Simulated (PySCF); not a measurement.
**C₂H₆BClO: electronic excitations at several levels of theory**

Aim: compute the electronic excitations of C₂H₆BClO (`COB(C)Cl`) at several levels, and see how far they spread and what each costs.

Programs: PySCF 2.14.0, with density-fitted response routines of our own. Each step states its level of theory. These are calculated values for one molecule in the gas phase, unless marked as measured. Atoms are numbered from 0 throughout.

## 1. The molecule as given

11 atoms, charge 0, multiplicity 1; geometry from: GFN2-xTB. The atoms were then displaced at random by about 0.01 Å, so the start is not that level's minimum.

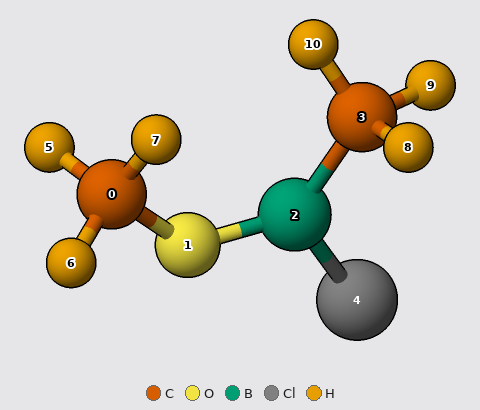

As it starts; carbon orange, oxygen yellow, boron teal, chlorine grey, hydrogen amber, atoms numbered.

## 2. Optimising the geometry at PBE0-D3(BJ)/def2-SVP

The job: settings as JSON, then the geometry in Å.

```
{"job": {"xc": "PBE0", "basis": "def2-SVP", "d3": "d3bj", "grid": 1, "shake": 0.01, "kind": "geom"}, "charge": 0, "multiplicity": 1}
C      1.685730    -0.275110    -0.270330
O      0.815520     0.868850    -0.190600
B     -0.511890     0.881660     0.017510
C     -1.414440    -0.366600     0.251150
Cl    -1.170130     2.480540     0.069370
H      1.948800    -0.388230    -1.320870
H      2.568710    -0.043840     0.316120
H      1.197560    -1.148440     0.094140
H     -1.482260    -0.623770     1.331340
H     -2.471240    -0.154380    -0.036080
H     -1.128260    -1.256510    -0.277410
```

The run is started by

```console
$ OMP_NUM_THREADS=1 python probes_run.py task.json out
```

This one command runs all jobs of the session in turn.

The log of the run:

```text
step   0  E = -639.55420343  max force = 0.039279
step   1  E = -639.55857943  max force = 0.009689
step   2  E = -639.55892065  max force = 0.005895
step   3  E = -639.55900250  max force = 0.002774
step   4  E = -639.55905855  max force = 0.000434
step   5  E = -639.55905982  max force = 0.000136
optimisation converged
```

Run time: 23 s. Hardware: 1 thread of Arm Neoverse V1, shared host; peak memory 0.42 GiB.

Along the way:

```tsv
step	energy from step 0 (eV)	largest force component (eV/Å)
0	0.0000	2.0198
1	-0.1191	0.4982
2	-0.1284	0.3031
3	-0.1306	0.1426
4	-0.1321	0.0223
5	-0.1321	0.0070
```

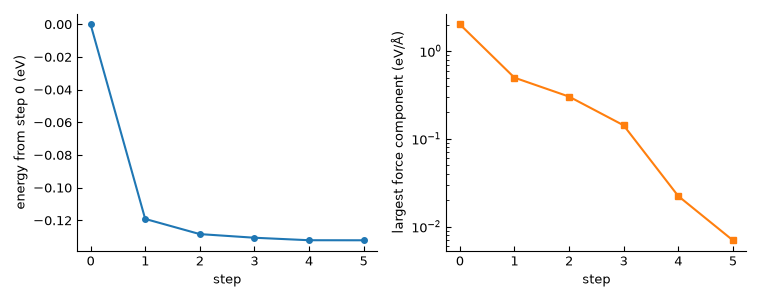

Energy and force, step by step.

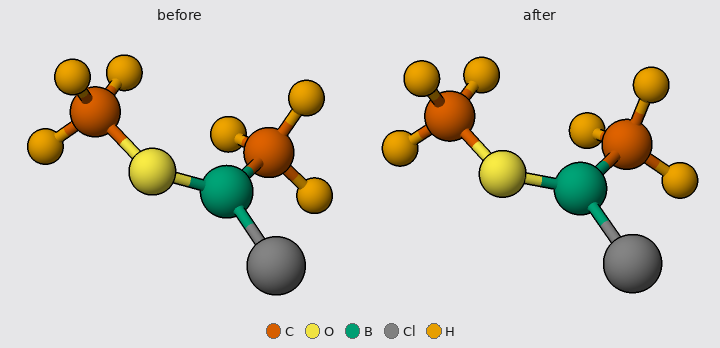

The geometry before (left) and after (right).

Distances of close pairs at the start and the end, largest changes first:

```tsv
bond	before (Å)	after (Å)	change (Å)
B2–Cl4	1.730	1.777	+0.047
C0–O1	1.440	1.403	-0.037
C0–H7	1.065	1.101	+0.036
C3–H10	1.074	1.101	+0.027
C3–H9	1.116	1.098	-0.018
C0–H6	1.085	1.100	+0.015
B2–C3	1.558	1.571	+0.013
C0–H5	1.089	1.101	+0.012
```

The next job starts from the end point, and lists it.

```tsv
at the end point	value
point group (found at 0.08 Å tolerance)	C1
rotational constants (GHz, main isotopes)	6.767, 2.470, 1.852
dipole moment (D)	3.08
```

## 3. Excited states and response: LDA/def2-SVPD

The job: settings as JSON, then the geometry in Å.

```
{"job": {"kind": "uv", "xc": "LDA", "basis": "def2-SVPD", "ip": true}, "charge": 0, "multiplicity": 1}
C      1.576500    -0.284167    -0.412746
O      0.806230     0.884362    -0.314381
B     -0.488899     0.930837     0.035655
C     -1.388205    -0.305045     0.398656
Cl    -1.173347     2.569136     0.115090
H      1.817428    -0.479820    -1.469344
H      2.520175    -0.132985     0.132208
H      1.066435    -1.166516     0.003827
H     -1.211894    -0.580216     1.453868
H     -2.456656    -0.070598     0.303465
H     -1.166316    -1.197517    -0.206357
```

With the program's defaults for keys left out, this is: TDDFT LDA/def2-SVPD, vertical, gas phase, core orbitals frozen in the response.

The log of the run:

```text
coarse grid: 9688 points
cycle   1  E = -636.6882418868  dE =  3.206e-01  |g| = 6.974e-01  |ddm| = 4.588e+00
cycle   2  E = -636.3369629512  dE =  3.513e-01  |g| = 1.471e+00  |ddm| = 1.889e+00
cycle   3  E = -636.7807033213  dE = -4.437e-01  |g| = 2.699e-01  |ddm| = 1.249e+00
cycle   4  E = -636.7971872692  dE = -1.648e-02  |g| = 4.910e-02  |ddm| = 3.125e-01
cycle   5  E = -636.7976680979  dE = -4.808e-04  |g| = 1.838e-02  |ddm| = 7.047e-02
cycle   6  E = -636.7977510816  dE = -8.298e-05  |g| = 5.178e-03  |ddm| = 3.341e-02
cycle   7  E = -636.7977572679  dE = -6.186e-06  |g| = 1.397e-03  |ddm| = 8.719e-03
final grid: 88816 points
cycle   8  E = -636.8823840556  dE = -4.154e-05  |g| = 4.862e-03  |ddm| = 8.637e-02
cycle   9  E = -636.8823730071  dE =  1.105e-05  |g| = 8.498e-03  |ddm| = 1.452e-02
cycle  10  E = -636.8823893963  dE = -1.639e-05  |g| = 1.465e-03  |ddm| = 8.974e-03
cycle  11  E = -636.8823898104  dE = -4.140e-07  |g| = 2.105e-04  |ddm| = 1.279e-03
cycle  12  E = -636.8823898196  dE = -9.201e-09  |g| = 5.718e-05  |ddm| = 2.754e-04
cycle  13  E = -636.8823898204  dE = -8.290e-10  |g| = 1.815e-05  |ddm| = 8.834e-05
converged SCF energy = -636.8823898204

Static polarisability (au): isotropic 61.388, principal 48.367 60.908 74.889

Singlet excitations
state   eV       nm        f      main configurations
  1   6.2476    198.5   0.00061   H->L 0.99
  2   6.7644    183.3   0.00196   H-2->L 0.95
  3   6.9056    179.5   0.02631   H->L+1 0.99
  4   6.9970    177.2   0.13365   H-1->L 0.69, H-1->L+1 0.22
  5   7.0940    174.8   0.05940   H-1->L+1 0.78, H-1->L 0.19
  6   7.3962    167.6   0.00774   H-2->L+1 0.98
  7   7.7466    160.0   0.02291   H->L+2 0.98
  8   7.9253    156.4   0.00608   H-1->L+2 0.94
  9   7.9568    155.8   0.08687   H-3->L 0.83
 10   8.1091    152.9   0.00485   H-3->L+1 0.96

Triplet excitations (Tamm-Dancoff, eV): 6.0534 6.0933 6.4977 6.8486
Vertical ionisation energy (delta-SCF) = 10.6628 eV
```

Wall time 58 s (1 thread of Arm Neoverse V1, shared host); peak memory 0.44 GiB.

Frontier orbitals and where they lie:

```tsv
orbital	eV	atoms
HOMO−3	-8.50	Cl4 33 %, O1 22 %, B2 13 %
HOMO−2	-7.78	O1 44 %, Cl4 18 %, C0 10 %
HOMO−1	-7.48	Cl4 48 %, O1 29 %, C0 8 %
HOMO	-7.30	Cl4 72 %, C3 10 %, B2 10 %
LUMO	-1.16	B2 41 %, O1 19 %, Cl4 17 %
LUMO+1	-0.42	B2 36 %, C0 14 %, C3 11 %
LUMO+2	0.40	C0 20 %, Cl4 15 %, H7 15 %
```

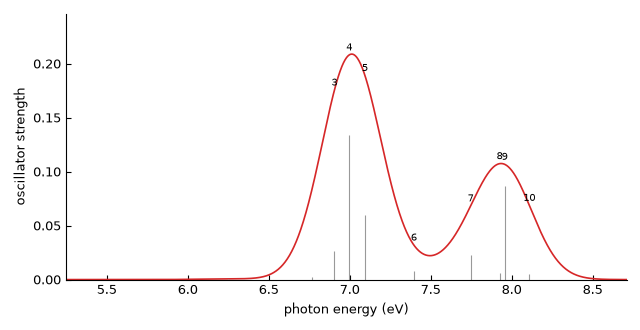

Absorption spectrum from the 10 singlet states computed; above the last one it falls off for lack of states. Lines are broadened to a width of 0.40 eV (Gaussian).

Ground-state properties from the same run:

```tsv
property	computed
dipole moment (D)	3.13
polarisability (Å³)	9.10
HOMO–LUMO gap (eV)	6.15
−ε(HOMO) (eV)	7.30
```

## 4. TDDFT and polarisability: PBE/def2-SVPD

The job, as its differences from that of step 3:

```diff
@@ -1,2 +1,2 @@
-{"job": {"kind": "uv", "xc": "LDA", "basis": "def2-SVPD", "ip": true}, "charge": 0, "multiplicity": 1}
+{"job": {"kind": "uv", "xc": "PBE", "basis": "def2-SVPD", "ip": true}, "charge": 0, "multiplicity": 1}
 C      1.576500    -0.284167    -0.412746
```

Method: TDDFT PBE/def2-SVPD, vertical, gas phase, core orbitals frozen in the response.

The log of the run:

```text
coarse grid: 9688 points
cycle   1  E = -639.3026254904  dE =  3.244e-01  |g| = 6.846e-01  |ddm| = 4.584e+00
cycle   2  E = -638.9782742726  dE =  3.244e-01  |g| = 1.419e+00  |ddm| = 1.837e+00
cycle   3  E = -639.3916696786  dE = -4.134e-01  |g| = 2.547e-01  |ddm| = 1.219e+00
cycle   4  E = -639.4065541558  dE = -1.488e-02  |g| = 4.671e-02  |ddm| = 3.018e-01
cycle   5  E = -639.4070076703  dE = -4.535e-04  |g| = 1.680e-02  |ddm| = 6.512e-02
cycle   6  E = -639.4070768511  dE = -6.918e-05  |g| = 4.736e-03  |ddm| = 3.076e-02
cycle   7  E = -639.4070823290  dE = -5.478e-06  |g| = 1.264e-03  |ddm| = 8.308e-03
final grid: 88816 points
cycle   8  E = -639.5083937762  dE = -1.489e-05  |g| = 1.650e-02  |ddm| = 1.032e-01
cycle   9  E = -639.5082199903  dE =  1.738e-04  |g| = 3.406e-02  |ddm| = 4.078e-02
cycle  10  E = -639.5084464339  dE = -2.264e-04  |g| = 4.009e-03  |ddm| = 2.728e-02
cycle  11  E = -639.5084501493  dE = -3.715e-06  |g| = 2.645e-04  |ddm| = 3.711e-03
cycle  12  E = -639.5084501676  dE = -1.822e-08  |g| = 1.057e-04  |ddm| = 6.143e-04
cycle  13  E = -639.5084501706  dE = -3.008e-09  |g| = 2.861e-05  |ddm| = 1.927e-04
cycle  14  E = -639.5084501708  dE = -2.067e-10  |g| = 9.830e-06  |ddm| = 5.472e-05
converged SCF energy = -639.5084501708

Static polarisability (au): isotropic 60.698, principal 47.837 60.080 74.178

Singlet excitations
state   eV       nm        f      main configurations
  1   6.3500    195.3   0.00078   H->L 0.99
  2   6.8497    181.0   0.02539   H->L+1 0.98
  3   6.8516    181.0   0.00417   H-2->L 0.91
  4   6.9860    177.5   0.04253   H-1->L+1 0.79, H-1->L 0.16
  5   7.1185    174.2   0.14224   H-1->L 0.69, H-1->L+1 0.20
  6   7.3341    169.1   0.01037   H-2->L+1 0.96
  7   7.6535    162.0   0.02525   H->L+2 0.99
  8   7.8306    158.3   0.00415   H-1->L+2 0.98
  9   8.0032    154.9   0.05028   H-3->L 0.55, H-3->L+1 0.39
 10   8.0816    153.4   0.04199   H-3->L+1 0.59, H-3->L 0.33

Triplet excitations (Tamm-Dancoff, eV): 6.1068 6.1212 6.5441 6.7790
Vertical ionisation energy (delta-SCF) = 10.5141 eV
```

Run time: 77 s. Hardware: 1 thread of Arm Neoverse V1, shared host; peak memory 0.61 GiB.

In short: HOMO -7.20 eV, LUMO -0.93 eV; lowest singlet 6.35 eV.

## 5. Excited states and response: B3LYP/def2-SVPD

The job, as its differences from that of step 4:

```diff
@@ -1,2 +1,2 @@
-{"job": {"kind": "uv", "xc": "PBE", "basis": "def2-SVPD", "ip": true}, "charge": 0, "multiplicity": 1}
+{"job": {"kind": "uv", "xc": "B3LYP", "basis": "def2-SVPD", "ip": true}, "charge": 0, "multiplicity": 1}
 C      1.576500    -0.284167    -0.412746
```

With the program's defaults for keys left out, this is: TDDFT B3LYP/def2-SVPD, vertical, gas phase, core orbitals frozen in the response.

The log of the run:

```text
coarse grid: 9688 points
cycle   1  E = -639.7892728273  dE =  3.877e-01  |g| = 6.325e-01  |ddm| = 4.536e+00
cycle   2  E = -639.6622245416  dE =  1.270e-01  |g| = 1.035e+00  |ddm| = 1.494e+00
cycle   3  E = -639.8680547821  dE = -2.058e-01  |g| = 1.416e-01  |ddm| = 8.390e-01
cycle   4  E = -639.8724667381  dE = -4.412e-03  |g| = 2.855e-02  |ddm| = 1.822e-01
cycle   5  E = -639.8726557616  dE = -1.890e-04  |g| = 6.559e-03  |ddm| = 3.885e-02
cycle   6  E = -639.8726659442  dE = -1.018e-05  |g| = 1.642e-03  |ddm| = 1.252e-02
cycle   7  E = -639.8726666039  dE = -6.597e-07  |g| = 3.011e-04  |ddm| = 2.874e-03
final grid: 88816 points
cycle   8  E = -639.9552323979  dE = -3.367e-05  |g| = 4.974e-03  |ddm| = 8.185e-02
cycle   9  E = -639.9552287095  dE =  3.688e-06  |g| = 6.480e-03  |ddm| = 1.277e-02
cycle  10  E = -639.9552381242  dE = -9.415e-06  |g| = 8.207e-04  |ddm| = 6.510e-03
cycle  11  E = -639.9552382515  dE = -1.274e-07  |g| = 1.578e-04  |ddm| = 7.971e-04
cycle  12  E = -639.9552382564  dE = -4.834e-09  |g| = 3.848e-05  |ddm| = 1.841e-04
cycle  13  E = -639.9552382568  dE = -3.861e-10  |g| = 1.188e-05  |ddm| = 6.616e-05
converged SCF energy = -639.9552382568

Static polarisability (au): isotropic 58.498, principal 46.822 57.791 70.880

Singlet excitations
state   eV       nm        f      main configurations
  1   6.8628    180.7   0.00097   H->L 0.90, H->L+1 0.09
  2   7.3935    167.7   0.00276   H-2->L 0.86
  3   7.4950    165.4   0.03958   H->L+1 0.88, H->L 0.09
  4   7.5688    163.8   0.10955   H-1->L 0.79, H-1->L+1 0.13
  5   7.6829    161.4   0.09969   H-1->L+1 0.84, H-1->L 0.11
  6   8.0314    154.4   0.01111   H-2->L+1 0.86, H-2->L 0.09
  7   8.3996    147.6   0.01819   H->L+2 0.91
  8   8.4412    146.9   0.00311   H-1->L+2 0.85, H-3->L+1 0.11
  9   8.6365    143.6   0.08445   H-3->L 0.89
 10   8.7523    141.7   0.03107   H-3->L+1 0.80

Triplet excitations (Tamm-Dancoff, eV): 6.5989 6.6191 7.0955 7.4014
Vertical ionisation energy (delta-SCF) = 10.7971 eV
```

It took 2.1 min on 1 thread of Arm Neoverse V1, shared host; peak memory 0.74 GiB.

In short: HOMO -8.34 eV, LUMO -0.16 eV; lowest singlet 6.86 eV.

## 6. Ultraviolet spectrum: PBE0/def2-SVPD

The job, as its differences from that of step 5:

```diff
@@ -1,2 +1,2 @@
-{"job": {"kind": "uv", "xc": "B3LYP", "basis": "def2-SVPD", "ip": true}, "charge": 0, "multiplicity": 1}
+{"job": {"kind": "uv", "xc": "PBE0", "basis": "def2-SVPD", "ip": true}, "charge": 0, "multiplicity": 1}
 C      1.576500    -0.284167    -0.412746
```

Level: TDDFT PBE0/def2-SVPD, vertical, gas phase, core orbitals frozen in the response.

The log of the run:

```text
coarse grid: 9688 points
cycle   1  E = -639.4273236361  dE =  3.972e-01  |g| = 5.590e-01  |ddm| = 4.223e+00
cycle   2  E = -639.3583931877  dE =  6.893e-02  |g| = 8.330e-01  |ddm| = 1.283e+00
cycle   3  E = -639.4905434484  dE = -1.322e-01  |g| = 1.097e-01  |ddm| = 6.991e-01
cycle   4  E = -639.4931470344  dE = -2.604e-03  |g| = 2.313e-02  |ddm| = 1.400e-01
cycle   5  E = -639.4932726698  dE = -1.256e-04  |g| = 5.093e-03  |ddm| = 3.056e-02
cycle   6  E = -639.4932789698  dE = -6.300e-06  |g| = 1.108e-03  |ddm| = 9.372e-03
final grid: 88816 points
cycle   7  E = -639.5690473324  dE = -2.236e-05  |g| = 9.841e-03  |ddm| = 7.196e-02
cycle   8  E = -639.5690261809  dE =  2.115e-05  |g| = 1.451e-02  |ddm| = 2.125e-02
cycle   9  E = -639.5690672718  dE = -4.109e-05  |g| = 1.437e-03  |ddm| = 1.204e-02
cycle  10  E = -639.5690677391  dE = -4.672e-07  |g| = 1.185e-04  |ddm| = 1.406e-03
cycle  11  E = -639.5690677419  dE = -2.841e-09  |g| = 5.392e-05  |ddm| = 2.804e-04
cycle  12  E = -639.5690677427  dE = -7.592e-10  |g| = 1.264e-05  |ddm| = 1.023e-04
converged SCF energy = -639.5690677427

Static polarisability (au): isotropic 57.811, principal 46.273 57.117 70.044

Singlet excitations
state   eV       nm        f      main configurations
  1   7.0028    177.0   0.00099   H->L 0.93
  2   7.5236    164.8   0.00211   H-2->L 0.89
  3   7.7546    159.9   0.17238   H-1->L 0.91
  4   7.8046    158.9   0.04621   H->L+1 0.89
  5   7.9464    156.0   0.05113   H-1->L+1 0.96
  6   8.3276    148.9   0.01056   H-2->L+1 0.88
  7   8.7457    141.8   0.00477   H-1->L+2 0.71, H-3->L+1 0.16, H-3->L 0.09
  8   8.7675    141.4   0.00238   H->L+2 0.56, H-3->L 0.24
  9   8.8199    140.6   0.12310   H-3->L 0.61, H->L+2 0.29
 10   9.0526    137.0   0.00874   H-3->L+1 0.69, H-1->L+2 0.15

Triplet excitations (Tamm-Dancoff, eV): 6.6670 6.7027 7.2115 7.6091
Vertical ionisation energy (delta-SCF) = 10.9226 eV
```

Run time: 2 min. Hardware: 1 thread of Arm Neoverse V1, shared host; peak memory 0.73 GiB.

Key values: HOMO -8.62 eV, LUMO 0.07 eV; lowest singlet 7.00 eV.

## 7. Ultraviolet spectrum: BHandHLYP/def2-SVPD

The job, as its differences from that of step 6:

```diff
@@ -1,2 +1,2 @@
-{"job": {"kind": "uv", "xc": "PBE0", "basis": "def2-SVPD", "ip": true}, "charge": 0, "multiplicity": 1}
+{"job": {"kind": "uv", "xc": "BHandHLYP", "basis": "def2-SVPD", "ip": true}, "charge": 0, "multiplicity": 1}
 C      1.576500    -0.284167    -0.412746
```

With the program's defaults for keys left out, this is: TDDFT BHandHLYP/def2-SVPD, vertical, gas phase, core orbitals frozen in the response.

The log of the run:

```text
coarse grid: 9688 points
cycle   1  E = -639.7138504245  dE =  4.995e-01  |g| = 5.421e-01  |ddm| = 4.149e+00
cycle   2  E = -639.7132230714  dE =  6.274e-04  |g| = 5.909e-01  |ddm| = 1.161e+00
cycle   3  E = -639.7769242495  dE = -6.370e-02  |g| = 6.830e-02  |ddm| = 5.396e-01
cycle   4  E = -639.7778213416  dE = -8.971e-04  |g| = 2.427e-02  |ddm| = 1.066e-01
cycle   5  E = -639.7779746703  dE = -1.533e-04  |g| = 2.717e-03  |ddm| = 3.586e-02
cycle   6  E = -639.7779767912  dE = -2.121e-06  |g| = 6.733e-04  |ddm| = 5.743e-03
final grid: 88816 points
cycle   7  E = -639.8318684228  dE = -1.621e-05  |g| = 2.500e-03  |ddm| = 5.027e-02
cycle   8  E = -639.8318689992  dE = -5.764e-07  |g| = 2.026e-03  |ddm| = 7.360e-03
cycle   9  E = -639.8318699617  dE = -9.625e-07  |g| = 2.020e-04  |ddm| = 2.419e-03
cycle  10  E = -639.8318699670  dE = -5.335e-09  |g| = 1.419e-04  |ddm| = 3.300e-04
cycle  11  E = -639.8318699708  dE = -3.791e-09  |g| = 1.272e-05  |ddm| = 1.472e-04
cycle  12  E = -639.8318699708  dE = -4.729e-11  |g| = 4.015e-06  |ddm| = 2.492e-05
converged SCF energy = -639.8318699708

Static polarisability (au): isotropic 55.805, principal 45.367 55.026 67.021

Singlet excitations
state   eV       nm        f      main configurations
  1   7.5825    163.5   0.00144   H->L+1 0.84
  2   8.1525    152.1   0.00212   H-2->L+1 0.81
  3   8.3473    148.5   0.05944   H->L 0.84, H->L+2 0.10
  4   8.3577    148.3   0.16566   H-1->L+1 0.65, H-1->L 0.26
  5   8.5240    145.5   0.07896   H-1->L 0.65, H-1->L+1 0.23
  6   8.9642    138.3   0.01717   H-2->L 0.82
  7   9.2534    134.0   0.00263   H-1->L+2 0.51, H-3->L 0.36
  8   9.4461    131.3   0.00348   H->L+2 0.33, H->L+5 0.29
  9   9.5246    130.2   0.11646   H-3->L+1 0.78
 10   9.7075    127.7   0.00964   H-3->L 0.27, H-1->L+2 0.17, H-3->L+2 0.09

Triplet excitations (Tamm-Dancoff, eV): 7.2125 7.3042 7.8677 8.1881
Vertical ionisation energy (delta-SCF) = 11.1001 eV
```

Wall time 1.8 min (1 thread of Arm Neoverse V1, shared host); peak memory 0.73 GiB.

This run: HOMO -9.90 eV, LUMO 0.63 eV; lowest singlet 7.58 eV.

## 8. Ultraviolet spectrum: CAM-B3LYP/def2-SVPD

The job, as its differences from that of step 7:

```diff
@@ -1,2 +1,2 @@
-{"job": {"kind": "uv", "xc": "BHandHLYP", "basis": "def2-SVPD", "ip": true}, "charge": 0, "multiplicity": 1}
+{"job": {"kind": "uv", "xc": "CAM-B3LYP", "basis": "def2-SVPD", "ip": true}, "charge": 0, "multiplicity": 1}
 C      1.576500    -0.284167    -0.412746
```

Method: TDDFT CAM-B3LYP/def2-SVPD, vertical, gas phase, core orbitals frozen in the response.

The log of the run:

```text
coarse grid: 9688 points
cycle   1  E = -639.6976993350  dE =  5.019e-01  |g| = 5.926e-01  |ddm| = 4.296e+00
cycle   2  E = -639.6717661941  dE =  2.593e-02  |g| = 7.472e-01  |ddm| = 1.274e+00
cycle   3  E = -639.7712647902  dE = -9.950e-02  |g| = 7.741e-02  |ddm| = 6.188e-01
cycle   4  E = -639.7724917952  dE = -1.227e-03  |g| = 2.495e-02  |ddm| = 1.257e-01
cycle   5  E = -639.7726507020  dE = -1.589e-04  |g| = 3.418e-03  |ddm| = 3.673e-02
cycle   6  E = -639.7726540968  dE = -3.395e-06  |g| = 8.133e-04  |ddm| = 7.445e-03
final grid: 88816 points
cycle   7  E = -639.8573325237  dE = -2.655e-05  |g| = 3.457e-03  |ddm| = 5.165e-02
cycle   8  E = -639.8573330368  dE = -5.131e-07  |g| = 3.262e-03  |ddm| = 9.523e-03
cycle   9  E = -639.8573353475  dE = -2.311e-06  |g| = 4.260e-04  |ddm| = 3.636e-03
cycle  10  E = -639.8573353766  dE = -2.910e-08  |g| = 1.861e-04  |ddm| = 5.135e-04
cycle  11  E = -639.8573353832  dE = -6.648e-09  |g| = 2.011e-05  |ddm| = 2.160e-04
cycle  12  E = -639.8573353833  dE = -1.171e-10  |g| = 5.588e-06  |ddm| = 4.023e-05
converged SCF energy = -639.8573353833

Static polarisability (au): isotropic 57.421, principal 46.393 56.745 69.124

Singlet excitations
state   eV       nm        f      main configurations
  1   7.1938    172.3   0.00112   H->L+1 0.89
  2   7.7141    160.7   0.00146   H-2->L+1 0.86
  3   7.9611    155.7   0.17167   H-1->L+1 0.69, H-1->L 0.22
  4   8.0168    154.7   0.05551   H->L 0.83, H->L+2 0.09
  5   8.1457    152.2   0.06592   H-1->L 0.68, H-1->L+1 0.20
  6   8.5012    145.8   0.01639   H-2->L 0.83
  7   8.8905    139.5   0.00262   H-1->L+2 0.50, H-3->L 0.39
  8   9.1089    136.1   0.05680   H-3->L+1 0.61, H->L+5 0.09, H->L+2 0.08
  9   9.1571    135.4   0.06477   H->L+5 0.29, H-3->L+1 0.23, H->L+2 0.20
 10   9.3649    132.4   0.01489   H-2->L+2 0.23, H-3->L 0.18, H-1->L+2 0.15

Triplet excitations (Tamm-Dancoff, eV): 6.8727 6.9318 7.4277 7.8658
Vertical ionisation energy (delta-SCF) = 11.1548 eV
```

It took 2.2 min on 1 thread of Arm Neoverse V1, shared host; peak memory 0.81 GiB.

In short: HOMO -10.00 eV, LUMO 0.77 eV; lowest singlet 7.19 eV.

[end of part 1 of 2]
